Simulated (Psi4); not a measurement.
# Run report: C$_{2}$Cl$_{2}$F$_{2}$, single-point calculation

- system: C$_{2}$Cl$_{2}$F$_{2}$, SMILES FC(Cl)=C(F)Cl
- method: wB97X-D/def2-SVP, RKS (Psi4 1.11)

The geometry comes from this level: PBE0-D4/def2-TZVP.

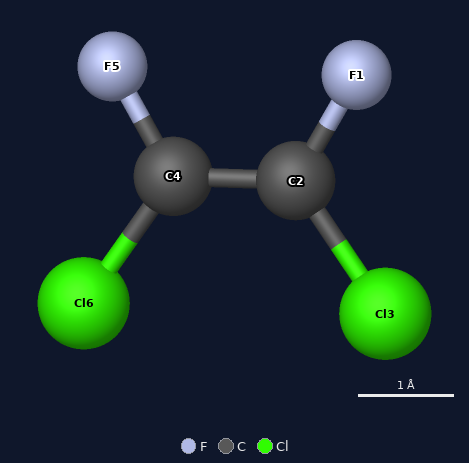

The input geometry (ball-and-stick view, seen at a tilt; atoms are numbered from 1 in the order of the input). Bond lengths as drawn: C–C 1.33 Å, C–Cl 1.69 Å and C–F 1.32 Å.

Input file (calc.inp):
```
memory 1600 MB

molecule geom {
  F      0.271900    -1.736800    -0.393100
  C      0.288700    -0.567500     0.224400
  Cl     1.120900    -0.554700     1.696000
  C     -0.320700     0.481300    -0.320400
  F     -0.944200     0.355800    -1.479800
  Cl    -0.381600     2.030800     0.353200
  symmetry c1
}

set basis def2-SVP
set reference rks
set scf_type df
set guess huckel

energy_value = energy('wb97x-d')
```

Machine: 1 thread of Intel Xeon (Granite Rapids), 12 GiB of memory available, shared host.

Launch command:
```bash
psi4 -n 1 calc.inp calc.out
```

The program's output:
```
Psi4 1.11 release

   => Loading Basis Set <=

    Name: DEF2-SVP
    Role: ORBITAL
    Keyword: BASIS

   => WB97X-D: Empirical Dispersion <=

    Chai and Head-Gordon Dispersion Correction

        s6 =       1.000000

         ---------------------------------------------------------
                                   SCF
                              RKS Reference
                        1 Threads,   1525 MiB Core
         ---------------------------------------------------------

  ==> Geometry <==

    Molecular point group: c1
    Full point group: C1

    Geometry (in Angstrom), charge = 0, multiplicity = 1:

       Center              X                  Y                   Z               Mass
    ------------   -----------------  -----------------  -----------------  -----------------
         F            0.175671604723    -1.921333435296    -0.657807567302    18.998403162730
         C            0.192471604723    -0.752033435296    -0.040307567302    12.000000000000
         CL           1.024671604723    -0.739233435296     1.431292432698    34.968852682000
         C           -0.416928395277     0.296766564704    -0.585107567302    12.000000000000
         F           -1.040428395277     0.171266564704    -1.744507567302    18.998403162730
         CL          -0.477828395277     1.846266564704     0.088492432698    34.968852682000

  Running in c1 symmetry.

  Rotational constants: A =      0.10409  B =      0.06353  C =      0.03945 [cm^-1]
  Rotational constants: A =   3120.55811  B =   1904.57880  C =   1182.72378 [MHz]
  Nuclear repulsion =  354.431299332102242

  Charge       = 0
  Multiplicity = 1
  Electrons    = 64
  Nalpha       = 32
  Nbeta        = 32

  ==> Algorithm <==

  SCF Algorithm Type is DF.
  DIIS enabled.
  MOM disabled.
  Fractional occupation disabled.
  Guess Type is HUCKEL.
  Energy threshold   = 1.00e-06
  Density threshold  = 1.00e-06
  Integral threshold = 1.00e-12

  ==> Primary Basis <==

  Basis Set: DEF2-SVP
    Blend: DEF2-SVP
    Number of shells: 40
    Number of basis functions: 92
    Number of Cartesian functions: 98
    Spherical Harmonics?: true
    Max angular momentum: 2

  ==> DFT Potential <==

   => LibXC <=

    Version 7.1.2

   => Composite Functional: WB97X-D <=

    wB97X-D Hyb-GGA Exchange-Correlation Functional

    Deriv               =              1
    GGA                 =           TRUE
    Meta                =          FALSE

    Exchange Hybrid     =           TRUE
    MP2 Hybrid          =          FALSE

   => Exchange-Correlation Functionals <=

    1.0000   wB97X-D range-separated functional

   => Exact (HF) Exchange <=

    0.7780            HF,LR [omega = 0.2000]
    0.2220               HF

   => LibXC Density Thresholds  <==

    XC_HYB_GGA_XC_WB97X_D:  1.00E-14

   => Molecular Quadrature <=

    Radial Scheme          =       TREUTLER
    Pruning Scheme         =           NONE
    Nuclear Scheme         =       TREUTLER

    Blocking Scheme        =         OCTREE
    BS radius alpha        =              1
    Pruning alpha          =              1
    Radial Points          =             75
    Spherical Points       =            302
    Total Points           =         125704
    Total Blocks           =           1029
    Max Points             =            255
    Max Functions          =             88
    Weights Tolerance      =       1.00E-15

   => Loading Basis Set <=

    Name: (DEF2-SVP AUX)
    Role: JKFIT
    Keyword: DF_BASIS_SCF

  ==> Integral Setup <==

  DFHelper Memory: AOs need 0.105 GiB; user supplied 0.868 GiB.
  SCF_SUBTYPE=INCORE selected. In-core MEM_DF algorithm will be used.
  Using in-core AOs.

  ==> MemDFJK: Density-Fitted J/K Matrices <==

    J tasked:                   Yes
    K tasked:                   Yes
    wK tasked:                  Yes
    Omega:                2.000E-01
    Memory [MiB]:               888
    Algorithm:                 Core
    Schwarz Cutoff:           1E-12
    Mask sparsity (%):       4.3951
    Fitting Condition:        1E-10

   => Auxiliary Basis Set <=

  Basis Set: (DEF2-SVP AUX)
    Blend: DEF2-UNIVERSAL-JKFIT
    Number of shells: 176
    Number of basis functions: 560
    Number of Cartesian functions: 674
    Spherical Harmonics?: true
    Max angular momentum: 4

  Cached 100.0% of DFT collocation blocks in 0.250 [GiB].

  Minimum eigenvalue in the overlap matrix is 2.0480733345E-03.
  Reciprocal condition number of the overlap matrix is 4.8511644608E-04.
    Using symmetric orthogonalization.

  ==> Pre-Iterations <==

   -------------------------------------------------------
    Irrep   Nso     Nmo     Nalpha   Nbeta   Ndocc  Nsocc
   -------------------------------------------------------
     A         92      92      32      32      32       0
   -------------------------------------------------------
    Total      92      92      32      32      32       0
   -------------------------------------------------------

  ==> Iterations <==

                           Total Energy        Delta E     RMS |[F,P]|

   @DF-RKS iter   1: -1194.36614660129908   -1.19437e+03   2.19010e-02 ADIIS/DIIS
   @DF-RKS iter   2: -1194.41527491712577   -4.91283e-02   1.90591e-02 ADIIS/DIIS
   @DF-RKS iter   3: -1195.55364258248005   -1.13837e+00   5.44451e-03 ADIIS/DIIS
   @DF-RKS iter   4: -1195.64559013421490   -9.19476e-02   1.38990e-03 ADIIS/DIIS
   @DF-RKS iter   5: -1195.65034470745763   -4.75457e-03   3.65582e-04 ADIIS/DIIS
   @DF-RKS iter   6: -1195.65085656488463   -5.11857e-04   7.28588e-05 DIIS
   @DF-RKS iter   7: -1195.65088788732305   -3.13224e-05   1.10868e-05 DIIS
   @DF-RKS iter   8: -1195.65088956170939   -1.67439e-06   3.15603e-06 DIIS
   @DF-RKS iter   9: -1195.65088963531866   -7.36093e-08   4.17776e-07 DIIS
  Energy and wave function converged.

  ==> Post-Iterations <==

   Electrons on quadrature grid:
      Ntotal   =   64.0000017743 ; deviation = 1.774e-06

    Orbital Energies [Eh]
    ---------------------

    Doubly Occupied:

       1A   -101.717803     2A   -101.717751     3A    -24.864664
       4A    -24.864531     5A    -10.453437     6A    -10.452637
       7A     -9.626539     8A     -9.626500     9A     -7.380652
      10A     -7.380633    11A     -7.370229    12A     -7.370225
      13A     -7.370214    14A     -7.370199    15A     -1.366989
      16A     -1.349623    17A     -1.030013    18A     -0.989448
      19A     -0.862281    20A     -0.719494    21A     -0.686137
      22A     -0.648649    23A     -0.623249    24A     -0.595775
      25A     -0.579858    26A     -0.534574    27A     -0.504086
      28A     -0.477617    29A     -0.454351    30A     -0.449367
      31A     -0.423713    32A     -0.334314

    Virtual:

      33A      0.065207    34A      0.099597    35A      0.135904
      36A      0.162932    37A      0.337133    38A      0.352805
      39A      0.411333    40A      0.522599    41A      0.525320
      42A      0.526323    43A      0.537042    44A      0.616877
      45A      0.646129    46A      0.676806    47A      0.726902
      48A      0.774887    49A      0.813621    50A      0.813712
      51A      0.824491    52A      0.831043    53A      0.848922
      54A      0.849417    55A      0.875778    56A      0.885118
      57A      0.916576    58A      0.954294    59A      0.987151
      60A      1.028387    61A      1.057061    62A      1.158277
      63A      1.214896    64A      1.230272    65A      1.280144
      66A      1.337382    67A      1.392562    68A      1.458796
      69A      1.478269    70A      1.525928    71A      1.598526
      72A      1.657527    73A      1.812070    74A      1.885209
      75A      1.919367    76A      1.974688    77A      2.007464
      78A      2.031208    79A      2.229238    80A      2.307250
      81A      2.459403    82A      2.692143    83A      3.117154
      84A      3.131543    85A      3.136562    86A      3.193423
      87A      3.330862    88A      3.383094    89A      3.427145
      90A      3.592318    91A      3.835415    92A      3.962354

    Final Occupation by Irrep:
              A
    DOCC [    32 ]
    NA   [    32 ]
    NB   [    32 ]

  @DF-RKS Final Energy: -1195.65088963531866

   => Energetics <=

    Nuclear Repulsion Energy =            354.4312993321022418
    One-Electron Energy =               -2356.0131975986446378
    Two-Electron Energy =                 869.6583146525397297
    DFT Exchange-Correlation Energy =     -63.7260868748720029
    Empirical Dispersion Energy =          -0.0012191464441531
    VV10 Nonlocal Energy =                  0.0000000000000000
    Total Energy =                      -1195.6508896353186628

Computation Completed

Properties will be evaluated at   0.000000,   0.000000,   0.000000 [a0]

Properties computed using the SCF density matrix

 Multipole Moments:

 ------------------------------------------------------------------------------------
     Multipole            Electronic (a.u.)      Nuclear  (a.u.)        Total (a.u.)
 ------------------------------------------------------------------------------------

 L = 1.  Multiply by 2.5417464519 to convert [e a0] to [Debye]
 Dipole X            :         -0.2155304            0.3151736            0.0996432
 Dipole Y            :         -0.4359838            0.6375183            0.2015344
 Dipole Z            :         -0.5983379            0.8749729            0.2766349
 Magnitude           :                                                    0.3564713

 ------------------------------------------------------------------------------------

	total time  =          3 seconds =       0.05 minutes

    Psi4 run time: 0:00:03.08
```

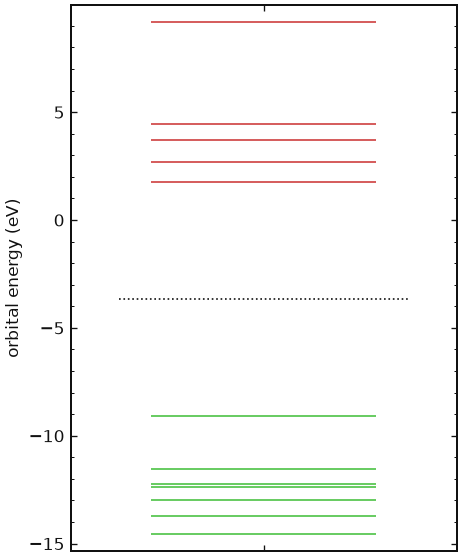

Orbital energies near the frontier; the dotted line parts filled from empty levels, and levels within 0.02 eV of each other stand side by side. Highest filled −9.10 eV, lowest empty 1.77 eV, 10.87 eV apart.

Results in brief:

```json
{"quantity": "outcome", "value": "converged"}
{"quantity": "total energy", "value": "−1195.650890 hartree"}
{"quantity": "dispersion energy", "value": "−0.001219 hartree"}
{"quantity": "basis functions", "value": "92"}
{"quantity": "HOMO", "value": "−9.10 eV"}
{"quantity": "LUMO", "value": "1.77 eV"}
{"quantity": "dipole moment", "value": "0.91 D"}
{"quantity": "wall time", "value": "3.9 s"}
{"quantity": "peak memory", "value": "0.58 GiB"}
```
